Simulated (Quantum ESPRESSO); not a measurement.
# Energy and gap at +3 % biaxial strain: 1T-GeCl2, 1 layer

**Set-up.** Quantum ESPRESSO 7.5 driven by ASE, PBE, GBRV ultrasoft, ESM (bc1); atomic heights clamped; cell area 13.440 Å² at zero strain.

| strain (%) | energy (meV a cell) | gap on the mesh (eV) |
| --- | --- | --- |
| −3 | 44.33 | 2.649 |
| −1.5 | 10.58 | 2.632 |
| 0 | 0.00 | 2.617 |
| +1.5 | 10.33 | 2.604 |

To predict: What are energy and gap at +3 %, and how stiff is the sheet?

By hand: About zero, E'' = (10.58 + 10.33 − 2 × 0.00)/1.5² = 9.29 meV per %² and E' = (10.33 − 10.58)/3 = −0.08 meV per %. With E = A K ε², where K = (C11 + C22)/2 + C12 (C11 + C12 for a hexagonal sheet), K = 9.29 × 10/(2 × 13.440) × 16.02 = 55 N/m. The parabola gives E(+3 %) = 0.00 + 3 × (−0.08) + 4.5 × 9.29 = 41.6 meV. Continuing the last slope, the gap is 2 × 2.604 − 2.617 = 2.591 eV.

What the calculation gave: E = 39.5 meV and the gap 2.593 eV. The parabola misses by +2.1 meV, too high, since bonds soften under tension. The gap's line misses by −0.002 eV.

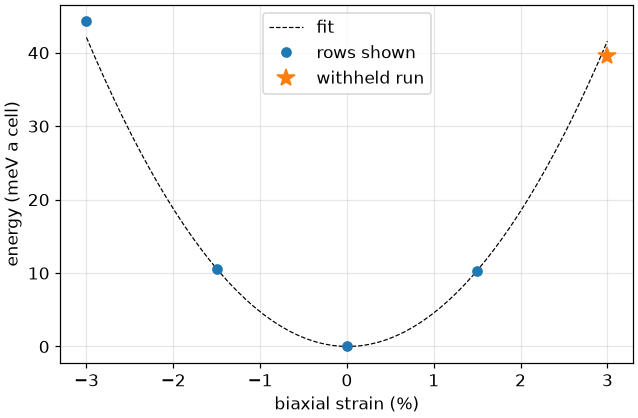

The rows shown, the fit and the withheld run.

**Limits.** Clamped heights stiffen sheets with several planes. Semilocal gap, no spin-orbit coupling.

Run time: 4.2 min on 2 MPI ranks of Arm Neoverse V2, shared host (Quantum ESPRESSO, whole script of 5 runs, PBE, GeCl2, k-mesh 12×12×1, cutoff 40 Ry).
